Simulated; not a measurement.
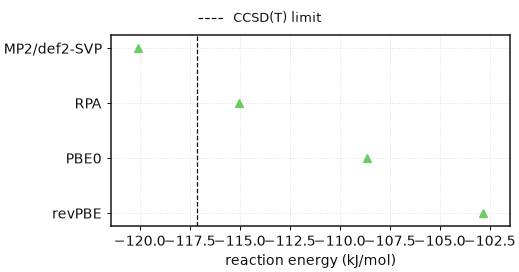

Electronic reaction energy of C₂H₇FSi (FCC[SiH3]) + SnH₂O₂ ([OH][Sn][OH]) [singlet] → SnSiH₄O₂ ([OH][Sn][O][SiH3]) [singlet] + C₂H₅F (CCF) (SMILES in brackets) at several levels (functionals in def2-TZVPP unless a basis is named), isolated molecules at PBE0-D4 triple-zeta geometries, minima by their frequencies, no zero-point or thermal terms. The line is frozen-core CCSD(T) at the basis limit (MP2 extrapolated from triple and quadruple zeta, plus CCSD(T) less MP2 in a smaller set). RPA holds a correlation term that converges slowly with the basis, so part of the distance to the limit is basis error. The distance of MP2/def2-SVP to the limit includes basis error. Core potentials past Kr.

What range do the values span, the line included?

From −120.1 kJ/mol (MP2/def2-SVP) to −102.8 kJ/mol (revPBE).

What do zero-point energy and temperature add?

Zero-point change 2.1 kJ/mol; at 298.15 K and 1 bar the CCSD(T) limit plus thermal terms gives an enthalpy of reaction of −114.3 and a free energy of −116.7 kJ/mol (harmonic PBE0-D4 modes, ideal gas).

Caveats: outer-core shells are correlated without core-valence functions, which makes the correlated values less sure; spin-orbit coupling is left out, and with Sn it can shift these values; one conformer of each flexible molecule.
